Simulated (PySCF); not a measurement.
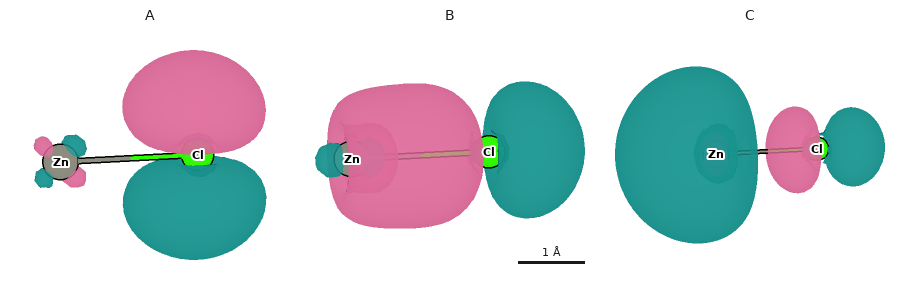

*ZnCl (doublet). Three frontier β-spin orbitals, each drawn at the value that holds 80 % of its norm (teal and pink are the two phases), in no order; of a degenerate pair one member is drawn.*

Method: PBE0/def2-TZVPP, non-relativistic Hamiltonian with scalar-relativistic core potentials where named, at a bond length of 2.166 Å in PySCF 2.14.0.

### Label each orbital by symmetry, say whether it is occupied, and order them by energy.

Orbital B: σ, occupied in this spin, −9.93 eV; shared between the atoms (Zn 30 %, Cl 70 %).
Orbital A: π, occupied in this spin, −8.58 eV; mainly on Cl (95 %).
Orbital C: σ, empty in this spin, −3.56 eV; mainly on Zn (85 %).
